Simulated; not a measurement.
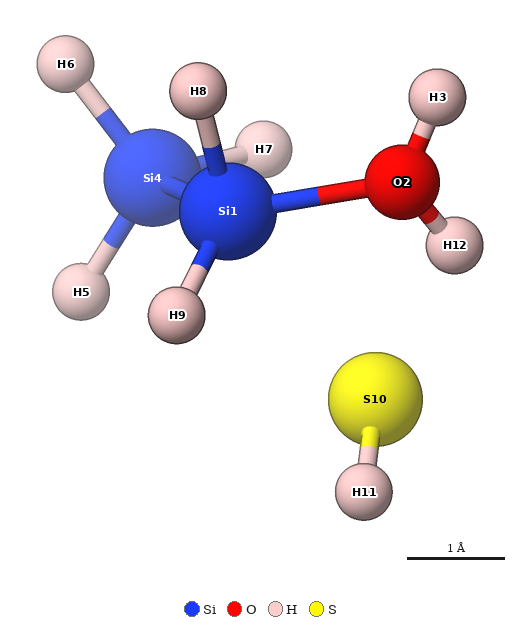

The structure as given in the input (ball-and-stick view, seen at a tilt; atoms are numbered from 1 in the order of the input). Bond lengths as drawn: H–O 0.95 to 0.99 Å, H–S 1.33 Å, H–Si 1.46 to 1.50 Å, O–Si 1.88 Å and Si–Si 2.34 Å.

**Molecular dynamics of Si₂H₈SO (part 1 of 3)**

System: Si₂H₈SO.
Method: RHF/6-31G*.

It belongs to a series of runs on one base structure; here: dynamics from the highest image of the converged band. Figures and captions count atoms from 1; the log counts them from 0 in places.

### The program's output
```
Engine: dft, aarch64-unknown-linux-gnu
Functional definition: HF
  exchange = exact_x
  correlation = 0
931 factors; integrals over basis functions are off by at most 6.2e-4 eV
mean field evaluation 1: about -28700.3085 eV, gradient 2.7e1 eV
mean field evaluation 2: about -28700.3994 eV, gradient 2.7e1 eV
mean field evaluation 4: about -28702.7143 eV, gradient 3.2e0 eV
mean field evaluation 8: about -28702.7511 eV, gradient 2.0e-4 eV
mean field -28702.75114779 eV, -1054.8066492577 hartree, gradient 1.9e-5 eV, S^2 0.000000; 0 other end points of the search recorded, 0 dependent functions left out
the calculation of the forces begins
reference -28702.75114779 eV, -1054.8066492577 hartree; 30, 30 occupied and 58, 58 virtual orbitals, 931 factors
md step     0: t =     0.00 fs  T =   100.0 K  F+E_penalty+E_count = -28702.75114779 eV  E_kin = 0.129260 eV  conserved = -28702.62188779 eV  (31 SCF iters)
these checks for a lower state are left out or cut short: starts, cluster_reference, orbital_swaps, neighbouring_geometries, increment
931 factors; integrals over basis functions are off by at most 6.2e-4 eV
mean field evaluation 16: about -28702.7473 eV, gradient 1.5e-5 eV
mean field -28702.74734592 eV, -1054.8065095418 hartree, gradient 1.5e-5 eV, S^2 0.000000; 0 other end points of the search recorded, 0 dependent functions left out
the calculation of the forces begins
reference -28702.74734592 eV, -1054.8065095418 hartree; 30, 30 occupied and 58, 58 virtual orbitals, 931 factors
md step     1: t =     0.50 fs  T =    97.1 K  F+E_penalty+E_count = -28702.74734592 eV  E_kin = 0.125488 eV  conserved = -28702.62185800 eV  (26 SCF iters)
[... from here on the SCF iterations and repeated set-up lines of each step are left out, up to the last step ...]
md step     2: t =     1.00 fs  T =    89.1 K  F+E_penalty+E_count = -28702.73694371 eV  E_kin = 0.115207 eV  conserved = -28702.62173651 eV  (26 SCF iters)
md step     3: t =     1.50 fs  T =    77.7 K  F+E_penalty+E_count = -28702.72194028 eV  E_kin = 0.100394 eV  conserved = -28702.62154643 eV  (26 SCF iters)
md step     4: t =     2.00 fs  T =    65.0 K  F+E_penalty+E_count = -28702.70539063 eV  E_kin = 0.084058 eV  conserved = -28702.62133236 eV  (24 SCF iters)
md step     5: t =     2.50 fs  T =    53.8 K  F+E_penalty+E_count = -28702.69069446 eV  E_kin = 0.069544 eV  conserved = -28702.62115062 eV  (25 SCF iters)
md step     6: t =     3.00 fs  T =    46.2 K  F+E_penalty+E_count = -28702.68072094 eV  E_kin = 0.059670 eV  conserved = -28702.62105130 eV  (25 SCF iters)
md step     7: t =     3.50 fs  T =    43.3 K  F+E_penalty+E_count = -28702.67703460 eV  E_kin = 0.055974 eV  conserved = -28702.62106108 eV  (26 SCF iters)
md step     8: t =     4.00 fs  T =    45.1 K  F+E_penalty+E_count = -28702.67948774 eV  E_kin = 0.058315 eV  conserved = -28702.62117267 eV  (25 SCF iters)
md step     9: t =     4.50 fs  T =    50.3 K  F+E_penalty+E_count = -28702.68633260 eV  E_kin = 0.064984 eV  conserved = -28702.62134812 eV  (26 SCF iters)
md step    10: t =     5.00 fs  T =    56.7 K  F+E_penalty+E_count = -28702.69480563 eV  E_kin = 0.073272 eV  conserved = -28702.62153331 eV  (26 SCF iters)
md step    11: t =     5.50 fs  T =    62.1 K  F+E_penalty+E_count = -28702.70196212 eV  E_kin = 0.080285 eV  conserved = -28702.62167710 eV  (25 SCF iters)
md step    12: t =     6.00 fs  T =    64.8 K  F+E_penalty+E_count = -28702.70547214 eV  E_kin = 0.083725 eV  conserved = -28702.62174677 eV  (25 SCF iters)
md step    13: t =     6.50 fs  T =    63.8 K  F+E_penalty+E_count = -28702.70414660 eV  E_kin = 0.082413 eV  conserved = -28702.62173340 eV  (26 SCF iters)
md step    14: t =     7.00 fs  T =    59.1 K  F+E_penalty+E_count = -28702.69809533 eV  E_kin = 0.076446 eV  conserved = -28702.62164945 eV  (25 SCF iters)
md step    15: t =     7.50 fs  T =    51.9 K  F+E_penalty+E_count = -28702.68854414 eV  E_kin = 0.067021 eV  conserved = -28702.62152265 eV  (25 SCF iters)
md step    16: t =     8.00 fs  T =    43.3 K  F+E_penalty+E_count = -28702.67741486 eV  E_kin = 0.056029 eV  conserved = -28702.62138573 eV  (26 SCF iters)
md step    17: t =     8.50 fs  T =    35.2 K  F+E_penalty+E_count = -28702.66681482 eV  E_kin = 0.045546 eV  conserved = -28702.62126844 eV  (25 SCF iters)
md step    18: t =     9.00 fs  T =    28.9 K  F+E_penalty+E_count = -28702.65857124 eV  E_kin = 0.037381 eV  conserved = -28702.62119035 eV  (25 SCF iters)
md step    19: t =     9.50 fs  T =    25.3 K  F+E_penalty+E_count = -28702.65391775 eV  E_kin = 0.032760 eV  conserved = -28702.62115804 eV  (27 SCF iters)
md step    20: t =    10.00 fs  T =    24.9 K  F+E_penalty+E_count = -28702.65337890 eV  E_kin = 0.032212 eV  conserved = -28702.62116697 eV  (26 SCF iters)
md step    21: t =    10.50 fs  T =    27.6 K  F+E_penalty+E_count = -28702.65682930 eV  E_kin = 0.035623 eV  conserved = -28702.62120665 eV  (27 SCF iters)
md step    22: t =    11.00 fs  T =    32.8 K  F+E_penalty+E_count = -28702.66364934 eV  E_kin = 0.042383 eV  conserved = -28702.62126652 eV  (26 SCF iters)
md step    23: t =    11.50 fs  T =    39.9 K  F+E_penalty+E_count = -28702.67288637 eV  E_kin = 0.051546 eV  conserved = -28702.62134044 eV  (25 SCF iters)
md step    24: t =    12.00 fs  T =    47.9 K  F+E_penalty+E_count = -28702.68336025 eV  E_kin = 0.061935 eV  conserved = -28702.62142550 eV  (35 SCF iters)
md step    25: t =    12.50 fs  T =    55.9 K  F+E_penalty+E_count = -28702.69372155 eV  E_kin = 0.072203 eV  conserved = -28702.62151876 eV  (26 SCF iters)
md step    26: t =    13.00 fs  T =    62.6 K  F+E_penalty+E_count = -28702.70251955 eV  E_kin = 0.080909 eV  conserved = -28702.62161068 eV  (25 SCF iters)
md step    27: t =    13.50 fs  T =    67.1 K  F+E_penalty+E_count = -28702.70835887 eV  E_kin = 0.086675 eV  conserved = -28702.62168418 eV  (25 SCF iters)
md step    28: t =    14.00 fs  T =    68.4 K  F+E_penalty+E_count = -28702.71016959 eV  E_kin = 0.088452 eV  conserved = -28702.62171729 eV  (25 SCF iters)
md step    29: t =    14.50 fs  T =    66.4 K  F+E_penalty+E_count = -28702.70754186 eV  E_kin = 0.085851 eV  conserved = -28702.62169133 eV  (25 SCF iters)
md step    30: t =    15.00 fs  T =    61.4 K  F+E_penalty+E_count = -28702.70099999 eV  E_kin = 0.079399 eV  conserved = -28702.62160066 eV  (26 SCF iters)
md step    31: t =    15.50 fs  T =    54.6 K  F+E_penalty+E_count = -28702.69206592 eV  E_kin = 0.070606 eV  conserved = -28702.62146028 eV  (26 SCF iters)
md step    32: t =    16.00 fs  T =    47.7 K  F+E_penalty+E_count = -28702.68300600 eV  E_kin = 0.061700 eV  conserved = -28702.62130605 eV  (25 SCF iters)
md step    33: t =    16.50 fs  T =    42.6 K  F+E_penalty+E_count = -28702.67626628 eV  E_kin = 0.055082 eV  conserved = -28702.62118453 eV  (25 SCF iters)
md step    34: t =    17.00 fs  T =    40.7 K  F+E_penalty+E_count = -28702.67375173 eV  E_kin = 0.052614 eV  conserved = -28702.62113751 eV  (25 SCF iters)
md step    35: t =    17.50 fs  T =    42.6 K  F+E_penalty+E_count = -28702.67620329 eV  E_kin = 0.055022 eV  conserved = -28702.62118153 eV  (25 SCF iters)
md step    36: t =    18.00 fs  T =    47.7 K  F+E_penalty+E_count = -28702.68294123 eV  E_kin = 0.061639 eV  conserved = -28702.62130193 eV  (25 SCF iters)
md step    37: t =    18.50 fs  T =    54.6 K  F+E_penalty+E_count = -28702.69208560 eV  E_kin = 0.070627 eV  conserved = -28702.62145902 eV  (26 SCF iters)
md step    38: t =    19.00 fs  T =    61.5 K  F+E_penalty+E_count = -28702.70116216 eV  E_kin = 0.079557 eV  conserved = -28702.62160471 eV  (26 SCF iters)
md step    39: t =    19.50 fs  T =    66.6 K  F+E_penalty+E_count = -28702.70783983 eV  E_kin = 0.086139 eV  conserved = -28702.62170092 eV  (25 SCF iters)
md step    40: t =    20.00 fs  T =    68.7 K  F+E_penalty+E_count = -28702.71052279 eV  E_kin = 0.088792 eV  conserved = -28702.62173115 eV  (25 SCF iters)
md step    41: t =    20.50 fs  T =    67.2 K  F+E_penalty+E_count = -28702.70862619 eV  E_kin = 0.086926 eV  conserved = -28702.62170031 eV  (25 SCF iters)
md step    42: t =    21.00 fs  T =    62.6 K  F+E_penalty+E_count = -28702.70252459 eV  E_kin = 0.080898 eV  conserved = -28702.62162677 eV  (25 SCF iters)
md step    43: t =    21.50 fs  T =    55.5 K  F+E_penalty+E_count = -28702.69328184 eV  E_kin = 0.071749 eV  conserved = -28702.62153290 eV  (24 SCF iters)
md step    44: t =    22.00 fs  T =    47.1 K  F+E_penalty+E_count = -28702.68231011 eV  E_kin = 0.060873 eV  conserved = -28702.62143731 eV  (25 SCF iters)
md step    45: t =    22.50 fs  T =    38.5 K  F+E_penalty+E_count = -28702.67108029 eV  E_kin = 0.049729 eV  conserved = -28702.62135107 eV  (25 SCF iters)
md step    46: t =    23.00 fs  T =    30.7 K  F+E_penalty+E_count = -28702.66094061 eV  E_kin = 0.039662 eV  conserved = -28702.62127857 eV  (25 SCF iters)
md step    47: t =    23.50 fs  T =    24.6 K  F+E_penalty+E_count = -28702.65303256 eV  E_kin = 0.031811 eV  conserved = -28702.62122170 eV  (25 SCF iters)
md step    48: t =    24.00 fs  T =    20.9 K  F+E_penalty+E_count = -28702.64825032 eV  E_kin = 0.027067 eV  conserved = -28702.62118353 eV  (25 SCF iters)
md step    49: t =    24.50 fs  T =    20.1 K  F+E_penalty+E_count = -28702.64718920 eV  E_kin = 0.026020 eV  conserved = -28702.62116935 eV  (25 SCF iters)
md step    50: t =    25.00 fs  T =    22.3 K  F+E_penalty+E_count = -28702.65006085 eV  E_kin = 0.028875 eV  conserved = -28702.62118600 eV  (25 SCF iters)
md step    51: t =    25.50 fs  T =    27.3 K  F+E_penalty+E_count = -28702.65659070 eV  E_kin = 0.035352 eV  conserved = -28702.62123913 eV  (26 SCF iters)
md step    52: t =    26.00 fs  T =    34.5 K  F+E_penalty+E_count = -28702.66594260 eV  E_kin = 0.044615 eV  conserved = -28702.62132754 eV  (33 SCF iters)
md step    53: t =    26.50 fs  T =    42.8 K  F+E_penalty+E_count = -28702.67673430 eV  E_kin = 0.055291 eV  conserved = -28702.62144313 eV  (25 SCF iters)
md step    54: t =    27.00 fs  T =    50.8 K  F+E_penalty+E_count = -28702.68717904 eV  E_kin = 0.065611 eV  conserved = -28702.62156789 eV  (25 SCF iters)
md step    55: t =    27.50 fs  T =    57.0 K  F+E_penalty+E_count = -28702.69537667 eV  E_kin = 0.073701 eV  conserved = -28702.62167561 eV  (25 SCF iters)
md step    56: t =    28.00 fs  T =    60.3 K  F+E_penalty+E_count = -28702.69972612 eV  E_kin = 0.077989 eV  conserved = -28702.62173682 eV  (24 SCF iters)
md step    57: t =    28.50 fs  T =    60.1 K  F+E_penalty+E_count = -28702.69937965 eV  E_kin = 0.077653 eV  conserved = -28702.62172696 eV  (25 SCF iters)
md step    58: t =    29.00 fs  T =    56.5 K  F+E_penalty+E_count = -28702.69460806 eV  E_kin = 0.072971 eV  conserved = -28702.62163702 eV  (26 SCF iters)
md step    59: t =    29.50 fs  T =    50.6 K  F+E_penalty+E_count = -28702.68691868 eV  E_kin = 0.065437 eV  conserved = -28702.62148216 eV  (25 SCF iters)
md step    60: t =    30.00 fs  T =    44.5 K  F+E_penalty+E_count = -28702.67880245 eV  E_kin = 0.057500 eV  conserved = -28702.62130266 eV  (25 SCF iters)
md step    61: t =    30.50 fs  T =    40.2 K  F+E_penalty+E_count = -28702.67310066 eV  E_kin = 0.051947 eV  conserved = -28702.62115391 eV  (26 SCF iters)
md step    62: t =    31.00 fs  T =    39.5 K  F+E_penalty+E_count = -28702.67214774 eV  E_kin = 0.051061 eV  conserved = -28702.62108705 eV  (25 SCF iters)
md step    63: t =    31.50 fs  T =    43.2 K  F+E_penalty+E_count = -28702.67698591 eV  E_kin = 0.055858 eV  conserved = -28702.62112836 eV  (25 SCF iters)
md step    64: t =    32.00 fs  T =    50.8 K  F+E_penalty+E_count = -28702.68696399 eV  E_kin = 0.065697 eV  conserved = -28702.62126748 eV  (25 SCF iters)
md step    65: t =    32.50 fs  T =    60.7 K  F+E_penalty+E_count = -28702.69989344 eV  E_kin = 0.078432 eV  conserved = -28702.62146157 eV  (24 SCF iters)
md step    66: t =    33.00 fs  T =    70.4 K  F+E_penalty+E_count = -28702.71270190 eV  E_kin = 0.091049 eV  conserved = -28702.62165261 eV  (24 SCF iters)
md step    67: t =    33.50 fs  T =    77.8 K  F+E_penalty+E_count = -28702.72232802 eV  E_kin = 0.100539 eV  conserved = -28702.62178885 eV  (25 SCF iters)
md step    68: t =    34.00 fs  T =    81.0 K  F+E_penalty+E_count = -28702.72653690 eV  E_kin = 0.104698 eV  conserved = -28702.62183927 eV  (25 SCF iters)
md step    69: t =    34.50 fs  T =    79.4 K  F+E_penalty+E_count = -28702.72441931 eV  E_kin = 0.102620 eV  conserved = -28702.62179968 eV  (25 SCF iters)
md step    70: t =    35.00 fs  T =    73.3 K  F+E_penalty+E_count = -28702.71648325 eV  E_kin = 0.094796 eV  conserved = -28702.62168772 eV  (25 SCF iters)
md step    71: t =    35.50 fs  T =    64.1 K  F+E_penalty+E_count = -28702.70439666 eV  E_kin = 0.082862 eV  conserved = -28702.62153431 eV  (25 SCF iters)
md step    72: t =    36.00 fs  T =    53.5 K  F+E_penalty+E_count = -28702.69051470 eV  E_kin = 0.069141 eV  conserved = -28702.62137325 eV  (25 SCF iters)
md step    73: t =    36.50 fs  T =    43.4 K  F+E_penalty+E_count = -28702.67734573 eV  E_kin = 0.056111 eV  conserved = -28702.62123424 eV  (25 SCF iters)
md step    74: t =    37.00 fs  T =    35.5 K  F+E_penalty+E_count = -28702.66707456 eV  E_kin = 0.045936 eV  conserved = -28702.62113852 eV  (25 SCF iters)
md step    75: t =    37.50 fs  T =    31.0 K  F+E_penalty+E_count = -28702.66121631 eV  E_kin = 0.040119 eV  conserved = -28702.62109717 eV  (25 SCF iters)
md step    76: t =    38.00 fs  T =    30.4 K  F+E_penalty+E_count = -28702.66042960 eV  E_kin = 0.039318 eV  conserved = -28702.62111183 eV  (27 SCF iters)
md step    77: t =    38.50 fs  T =    33.5 K  F+E_penalty+E_count = -28702.66448363 eV  E_kin = 0.043307 eV  conserved = -28702.62117644 eV  (27 SCF iters)
md step    78: t =    39.00 fs  T =    39.5 K  F+E_penalty+E_count = -28702.67235481 eV  E_kin = 0.051076 eV  conserved = -28702.62127860 eV  (26 SCF iters)
md step    79: t =    39.50 fs  T =    47.2 K  F+E_penalty+E_count = -28702.68242394 eV  E_kin = 0.061022 eV  conserved = -28702.62140235 eV  (34 SCF iters)
md step    80: t =    40.00 fs  T =    55.1 K  F+E_penalty+E_count = -28702.69273997 eV  E_kin = 0.071211 eV  conserved = -28702.62152899 eV  (26 SCF iters)
md step    81: t =    40.50 fs  T =    61.6 K  F+E_penalty+E_count = -28702.70132637 eV  E_kin = 0.079688 eV  conserved = -28702.62163860 eV  (25 SCF iters)
md step    82: t =    41.00 fs  T =    65.6 K  F+E_penalty+E_count = -28702.70650534 eV  E_kin = 0.084794 eV  conserved = -28702.62171110 eV  (26 SCF iters)
md step    83: t =    41.50 fs  T =    66.1 K  F+E_penalty+E_count = -28702.70721420 eV  E_kin = 0.085484 eV  conserved = -28702.62172971 eV  (25 SCF iters)
md step    84: t =    42.00 fs  T =    63.1 K  F+E_penalty+E_count = -28702.70326603 eV  E_kin = 0.081582 eV  conserved = -28702.62168359 eV  (25 SCF iters)
md step    85: t =    42.50 fs  T =    57.2 K  F+E_penalty+E_count = -28702.69549465 eV  E_kin = 0.073919 eV  conserved = -28702.62157571 eV  (25 SCF iters)
md step    86: t =    43.00 fs  T =    49.7 K  F+E_penalty+E_count = -28702.68569480 eV  E_kin = 0.064271 eV  conserved = -28702.62142428 eV  (25 SCF iters)
md step    87: t =    43.50 fs  T =    42.6 K  F+E_penalty+E_count = -28702.67631009 eV  E_kin = 0.055045 eV  conserved = -28702.62126474 eV  (25 SCF iters)
md step    88: t =    44.00 fs  T =    37.7 K  F+E_penalty+E_count = -28702.66987397 eV  E_kin = 0.048733 eV  conserved = -28702.62114084 eV  (26 SCF iters)
md step    89: t =    44.50 fs  T =    36.5 K  F+E_penalty+E_count = -28702.66833158 eV  E_kin = 0.047241 eV  conserved = -28702.62109072 eV  (26 SCF iters)
md step    90: t =    45.00 fs  T =    39.7 K  F+E_penalty+E_count = -28702.67245777 eV  E_kin = 0.051326 eV  conserved = -28702.62113159 eV  (26 SCF iters)
md step    91: t =    45.50 fs  T =    46.7 K  F+E_penalty+E_count = -28702.68160022 eV  E_kin = 0.060349 eV  conserved = -28702.62125145 eV  (26 SCF iters)
md step    92: t =    46.00 fs  T =    56.1 K  F+E_penalty+E_count = -28702.69386779 eV  E_kin = 0.072455 eV  conserved = -28702.62141300 eV  (25 SCF iters)
md step    93: t =    46.50 fs  T =    65.9 K  F+E_penalty+E_count = -28702.70670179 eV  E_kin = 0.085133 eV  conserved = -28702.62156844 eV  (25 SCF iters)
md step    94: t =    47.00 fs  T =    74.2 K  F+E_penalty+E_count = -28702.71760884 eV  E_kin = 0.095931 eV  conserved = -28702.62167781 eV  (25 SCF iters)
md step    95: t =    47.50 fs  T =    79.7 K  F+E_penalty+E_count = -28702.72478854 eV  E_kin = 0.103069 eV  conserved = -28702.62171981 eV  (25 SCF iters)
md step    96: t =    48.00 fs  T =    81.8 K  F+E_penalty+E_count = -28702.72747531 eV  E_kin = 0.105780 eV  conserved = -28702.62169526 eV  (25 SCF iters)
md step    97: t =    48.50 fs  T =    80.7 K  F+E_penalty+E_count = -28702.72594724 eV  E_kin = 0.104326 eV  conserved = -28702.62162084 eV  (25 SCF iters)
```

The run behind this (12 atoms in its input) needed 7.2 min of wall time on one thread of Arm Neoverse V1, with a peak memory of 0.17 GiB. Launch command: `dft run input.yaml --threads 1 --pin off --max-ram 2048MiB --backend cpu --events-out ev --progress --plain --runs-dir out`. The host was shared, so the time is rough. The program was a development build.
